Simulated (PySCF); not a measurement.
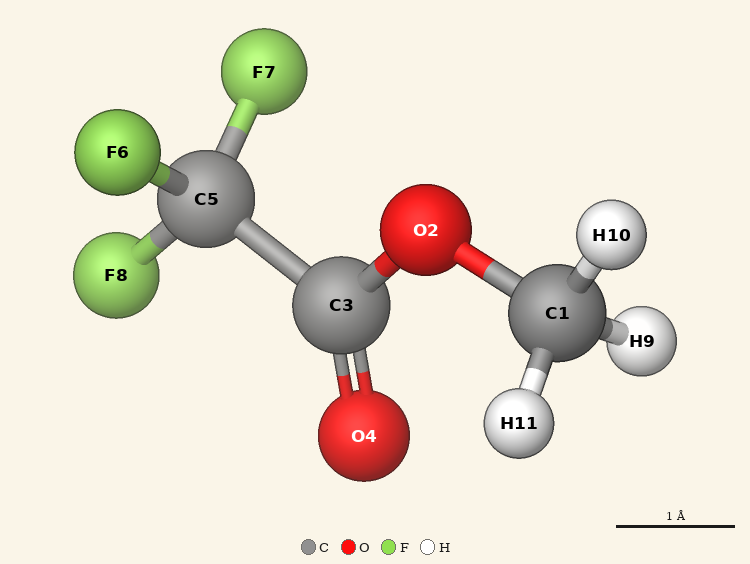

Numbered structure. Computed geometry: PBE0-D3(BJ)/def2-SVP optimisation. No frequency run is at hand to confirm it as a minimum.

Give the bond lengths.

| bond | length (Å) | order |
| --- | --- | --- |
| C1–O2 | 1.422 | single |
| C1–H9 | 1.100 | single |
| C1–H10 | 1.095 | single |
| C1–H11 | 1.099 | single |
| O2–C3 | 1.321 | single |
| C3–O4 | 1.195 | double |
| C3–C5 | 1.540 | single |
| C5–F6 | 1.330 | single |
| C5–F7 | 1.331 | single |
| C5–F8 | 1.320 | single |

Run time: the PBE0-D3(BJ)/def2-SVP geometry optimisation behind this (11 atoms in its input) needed 48 s of wall time on one thread (processor not recorded).
